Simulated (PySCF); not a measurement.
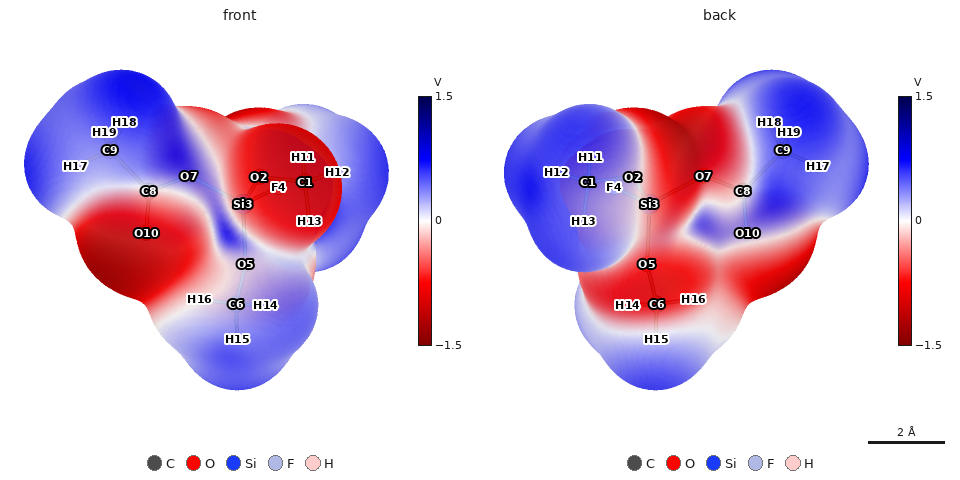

C4H9FO4Si (SMILES CO[Si](F)(OC)OC(C)=O). The molecular electrostatic potential painted on the density surface at 0.001 e/bohr³, seen from the front and from behind; red is negative and blue positive.

Geometry: GFN2-xTB.

Computed with PBE0/pcSseg-1, SCF density, gas phase, non-relativistic in PySCF 2.14.0.

```yaml
atoms:
  - { symbol: C, position_ang: [-2.4385, -2.1633, -0.2216] }
  - { symbol: O, position_ang: [-1.1154, -1.6953, -0.1440] }
  - { symbol: Si, position_ang: [-0.5980, -0.2554, 0.3105] }
  - { symbol: F, position_ang: [-0.9172, 0.0279, 1.8682] }
  - { symbol: O, position_ang: [-1.2700, 0.8905, -0.5813] }
  - { symbol: C, position_ang: [-1.1646, 2.3018, -0.5436] }
  - { symbol: O, position_ang: [1.0205, -0.5054, 0.2689] }
  - { symbol: C, position_ang: [2.0140, 0.3695, 0.1232] }
  - { symbol: C, position_ang: [3.3580, -0.2749, 0.3021] }
  - { symbol: O, position_ang: [1.8356, 1.5321, -0.1164] }
  - { symbol: H, position_ang: [-2.3973, -3.2009, -0.5518] }
  - { symbol: H, position_ang: [-2.9203, -2.1071, 0.7553] }
  - { symbol: H, position_ang: [-3.0121, -1.5710, -0.9350] }
  - { symbol: H, position_ang: [-1.6375, 2.6859, 0.3609] }
  - { symbol: H, position_ang: [-1.6806, 2.6830, -1.4239] }
  - { symbol: H, position_ang: [-0.1167, 2.6021, -0.5589] }
  - { symbol: H, position_ang: [4.1415, 0.3976, -0.0339] }
  - { symbol: H, position_ang: [3.4976, -0.4951, 1.3589] }
  - { symbol: H, position_ang: [3.3911, -1.2127, -0.2451] }
```

### Describe the electrostatic potential map.

The most negative region (about −1.3 V) lies over O10, the most positive (about +0.8 V) over Si3 and H18. O10 is a likely acceptor of a hydrogen bond.

### How polar is the molecule by this calculation?

Its dipole moment is 0.98 D.

The PBE0/pcSseg-1 NMR shielding run behind this (19 atoms in its input) needed 63 s (wall time) on one thread of Arm Neoverse V1, with a peak memory of 1.1 GiB. The host was shared, so the time is rough.
